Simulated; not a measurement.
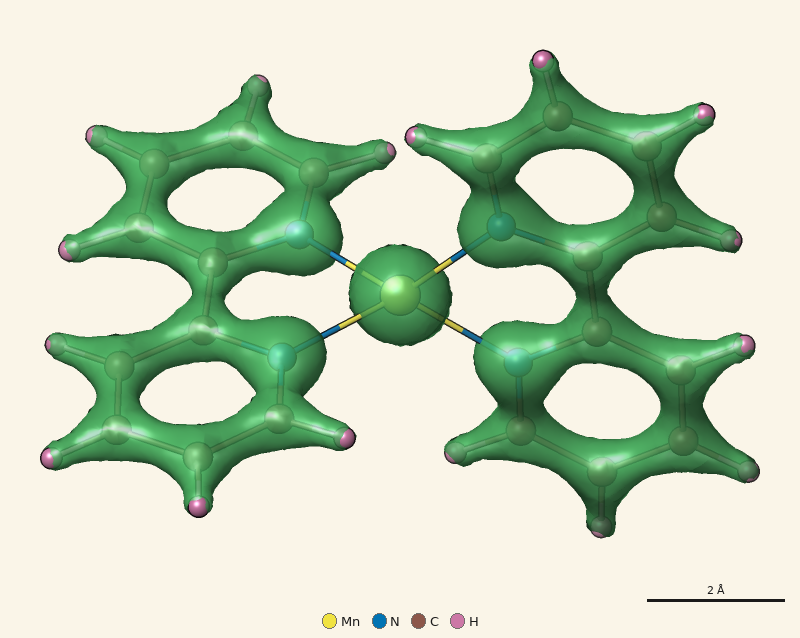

C$_{20}$H$_{16}$MnN$_{4}$ (charge +2, sextet). Isosurface of the electron density at 1.5 e/Å³ (green), seen across its widest extent.

Geometry: r2SCAN-D4/def2-SVP; not at a stationary point (largest force 0.6 eV/Å).

Method: UKS PBE0-D4/def2-TZVP.

Input file:

```
crystal:
  periodic: [false, false, false]
  atoms:
    - {symbol: Mn, position_ang: [0.000719, 0.001760, -0.001011]}
    - {symbol: N, position_ang: [0.553590, 0.003960, 2.029550]}
    - {symbol: C, position_ang: [-0.291167, 0.006671, 3.077461]}
    - {symbol: C, position_ang: [0.154407, 0.010431, 4.396499]}
    - {symbol: C, position_ang: [1.531284, 0.011869, 4.630416]}
    - {symbol: C, position_ang: [2.410160, 0.008855, 3.545507]}
    - {symbol: C, position_ang: [1.897305, 0.004757, 2.243525]}
    - {symbol: C, position_ang: [2.752020, 0.000859, 1.031101]}
    - {symbol: C, position_ang: [4.150625, -0.002255, 1.076652]}
    - {symbol: C, position_ang: [4.877151, -0.006406, -0.115654]}
    - {symbol: C, position_ang: [4.194178, -0.007577, -1.333871]}
    - {symbol: C, position_ang: [2.802111, -0.004203, -1.310337]}
    - {symbol: N, position_ang: [2.098960, -0.000159, -0.162589]}
    - {symbol: H, position_ang: [-1.362091, 0.005670, 2.847530]}
    - {symbol: H, position_ang: [-0.565863, 0.012456, 5.217756]}
    - {symbol: H, position_ang: [1.922206, 0.015253, 5.651517]}
    - {symbol: H, position_ang: [3.486449, 0.009959, 3.722271]}
    - {symbol: H, position_ang: [4.678738, -0.001789, 2.030980]}
    - {symbol: H, position_ang: [5.970239, -0.008909, -0.090560]}
    - {symbol: H, position_ang: [4.725661, -0.010972, -2.288213]}
    - {symbol: H, position_ang: [2.225730, -0.004768, -2.241752]}
    - {symbol: N, position_ang: [-1.329269, 1.340615, -0.932450]}
    - {symbol: C, position_ang: [-1.262230, 2.683962, -0.880519]}
    - {symbol: C, position_ang: [-2.184038, 3.503722, -1.526046]}
    - {symbol: C, position_ang: [-3.213112, 2.899776, -2.251819]}
    - {symbol: C, position_ang: [-3.285353, 1.506536, -2.307665]}
    - {symbol: C, position_ang: [-2.326785, 0.739552, -1.636069]}
    - {symbol: C, position_ang: [-2.322711, -0.743806, -1.638286]}
    - {symbol: C, position_ang: [-3.277122, -1.514078, -2.312043]}
    - {symbol: C, position_ang: [-3.196755, -2.907057, -2.260876]}
    - {symbol: C, position_ang: [-2.163978, -3.507459, -1.537413]}
    - {symbol: C, position_ang: [-1.246769, -2.684524, -0.889389]}
    - {symbol: N, position_ang: [-1.321729, -1.341441, -0.936728]}
    - {symbol: H, position_ang: [-0.439195, 3.114530, -0.300046]}
    - {symbol: H, position_ang: [-2.092566, 4.590112, -1.458010]}
    - {symbol: H, position_ang: [-3.957487, 3.507792, -2.773093]}
    - {symbol: H, position_ang: [-4.086744, 1.029457, -2.873190]}
    - {symbol: H, position_ang: [-4.081582, -1.039788, -2.875545]}
    - {symbol: H, position_ang: [-3.937741, -3.517639, -2.783968]}
    - {symbol: H, position_ang: [-2.066202, -4.593521, -1.473010]}
    - {symbol: H, position_ang: [-0.421054, -3.112201, -0.310572]}
basis:
  gaussian: {orbitals: def2-TZVP, fitting: {mean_field: def2-universal-jkfit}, initial_orbitals: start.molden}
total_charge: 2
magnetization: {spin_polarized: true, initial_magnetization: 5}
hamiltonian: {xc: pbe0, dispersion: d4}
scf: {omitted_lower_state_checks: [starts]}
output: {forces: true, orbitals: {seedname: orbitals}}
```

Run with:

```sh
dft run in.yaml --threads 2 --pin off --events-out ev --progress --plain --max-ram 22528MiB --backend cuda --devices 0, --max-vram 18GiB
```

How is the density connected at this value?

At this value the surface falls into three separate pieces. It bridges the sampled C–N (1.35 Å), C–C (1.39 Å) and C–H (1.09 Å) contacts, where the density stays above the isovalue. It is pinched off along the sampled Mn–N (2.10 Å) contacts. On the grid the lowest density along these lines, outside the cores, is 2.2 e/Å³ (C–N, 1.35 Å), 2.2 e/Å³ (C–C, 1.39 Å), 0.52 e/Å³ (Mn–N, 2.10 Å) and 1.9 e/Å³ (C–H, 1.09 Å).

Cost: the PBE0-D4/def2-TZVP single point behind this (41 atoms in its input) took 14 s of wall time on one NVIDIA H100 GPU, with 2 threads of AMD EPYC 7R13. The host and GPU were shared, so the time is rough. The program was a development build.
